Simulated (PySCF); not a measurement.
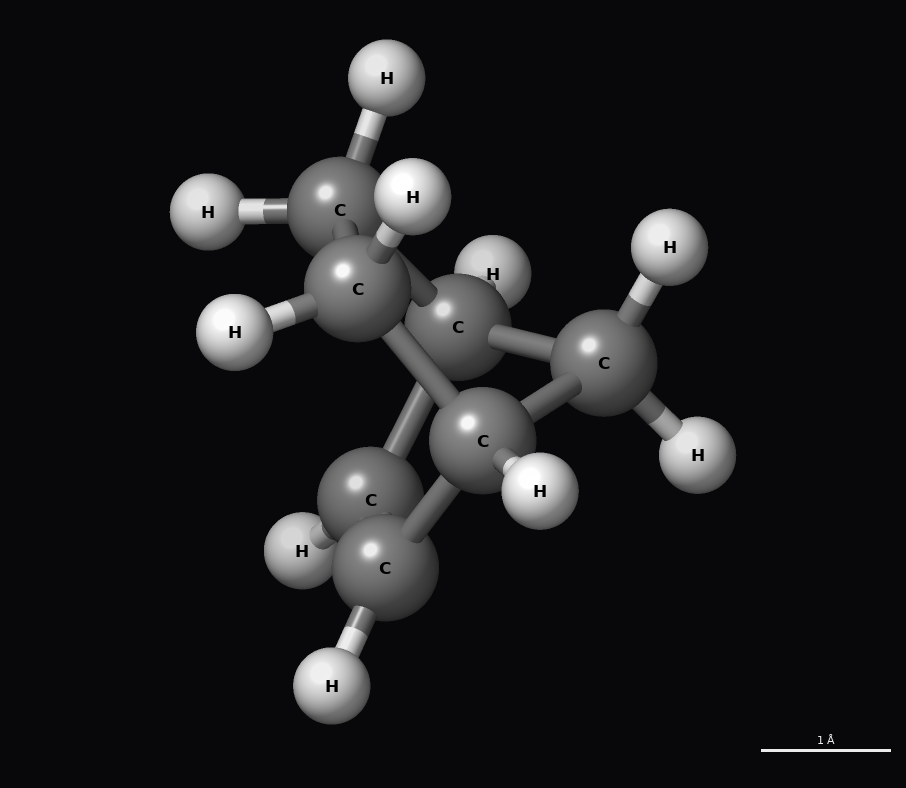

The picture shows a molecular structure as a ball-and-stick model. Double and triple bonds are drawn as two and three sticks.

The geometry was computed by an optimisation with GFN2-xTB. No frequency run is at hand to confirm it as a minimum.

Count the atoms of each element.

C₇H₁₀, 17 atoms: 7 carbon and 10 hydrogen.

Count the bonded pairs by element.

10 C–H, 8 C–C.

Which point group does it belong to?

Cs.

More results for the same structure follow; atom numbers are the same in all pictures, views and colours differ.

## Electronic properties

No frequency run is at hand to confirm it as a minimum. Properties computed with PBE0/pcSseg-1, gas phase (PySCF 2.14.0).

Predict the main results.

- dipole moment: 0.31 D
- HOMO energy (Kohn–Sham orbital): −6.88 eV
- LUMO energy (Kohn–Sham orbital): 0.52 eV
- HOMO–LUMO gap: 7.39 eV

## Ring current

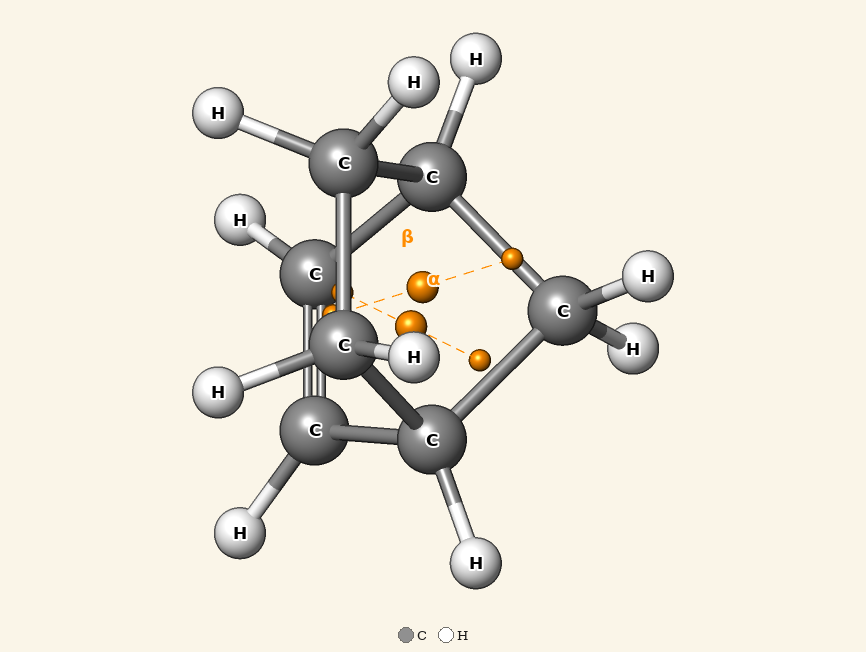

The small points mark where nucleus-independent chemical shifts (NICS) were computed: at the centre of each lettered ring and 1 Å above and below it. No frequency run is at hand to confirm it as a minimum. Properties computed with GIAO PBE0/pcSseg-1 NMR shielding, non-relativistic, gas phase (PySCF 2.14.0).

Give NICS(0), NICS(1) and the out-of-plane component NICS(1)zz for each ring (means of the two sides).

| ring | members | NICS(0) | NICS(1) | NICS(1)zz |
| --- | --- | --- | --- | --- |
| α | C5 | −6.8 | −7.8 | −9.9 |
| β | C5 | −8.7 | −6.8 | −11.1 |

Values in ppm.

## NMR shielding

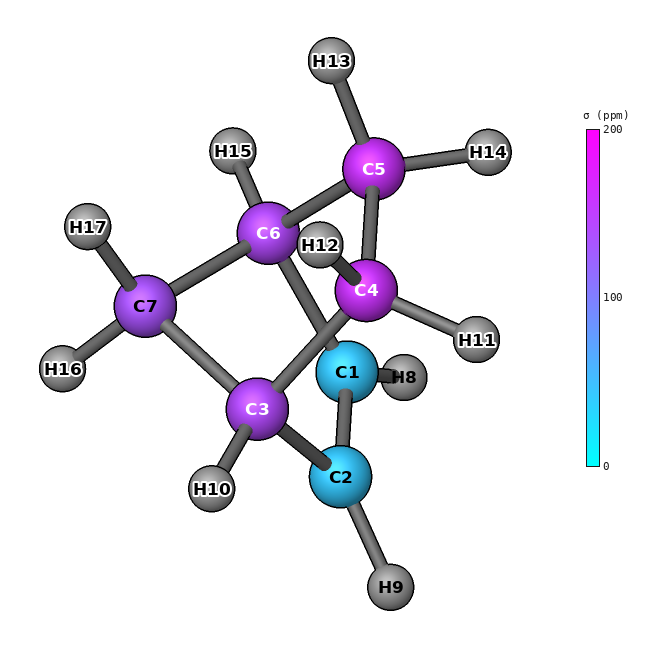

Atoms are coloured by their isotropic NMR shieldings (C only, the others grey). No frequency run is at hand to confirm it as a minimum. Properties computed with GIAO PBE0/pcSseg-1 NMR shielding, non-relativistic, gas phase (PySCF 2.14.0).

List the isotropic NMR shieldings of the C atoms.

```
atom  σ (ppm)
  C1     42.5
  C2     42.5
  C3    142.0
  C4    159.7
  C5    159.8
  C6    141.9
  C7    134.2
```

## Charges

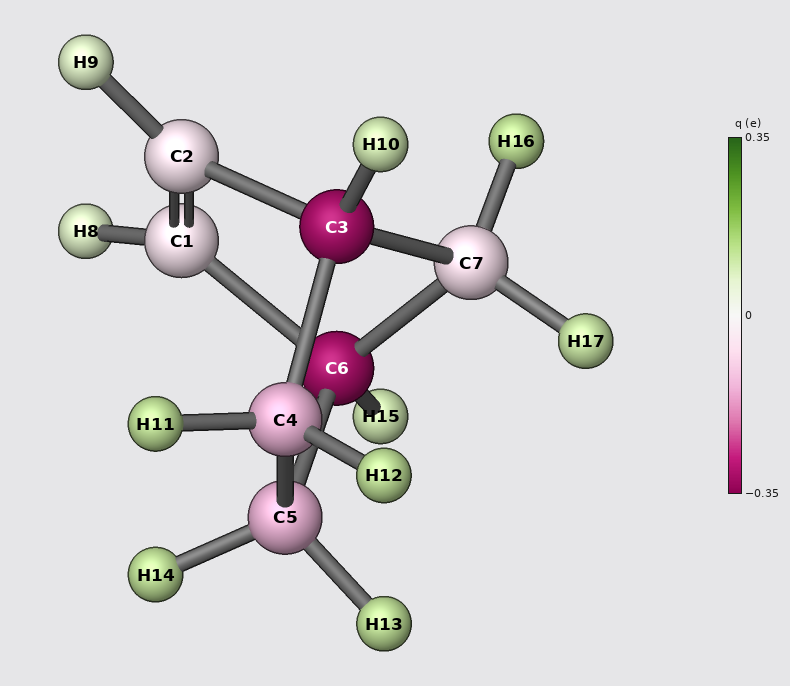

Atoms are coloured by their Mulliken charges. No frequency run is at hand to confirm it as a minimum. Properties computed with PBE0/pcSseg-1, gas phase (PySCF 2.14.0).

Which atom carries the highest charge (most positive or least negative)?

H11, H12, H13, H14, H16 (0.12 e).

And the lowest?

C3, C6 (−0.31 e).

List the Mulliken charges.

| atom | value (e) |
| --- | --- |
| C1 | −0.05 |
| C2 | −0.05 |
| C3 | −0.31 |
| C4 | −0.14 |
| C5 | −0.14 |
| C6 | −0.31 |
| C7 | −0.06 |
| H8 | 0.08 |
| H9 | 0.08 |
| H10 | 0.09 |
| H11 | 0.12 |
| H12 | 0.12 |
| H13 | 0.12 |
| H14 | 0.12 |
| H15 | 0.09 |
| H16 | 0.12 |
| H17 | 0.11 |

Mulliken values depend strongly on the basis set and can even reverse the polarity of a bond.

Run time: the PBE0/pcSseg-1 NMR shielding run behind this (17 atoms in its input) took 19 s (wall time) on one thread (processor not recorded).
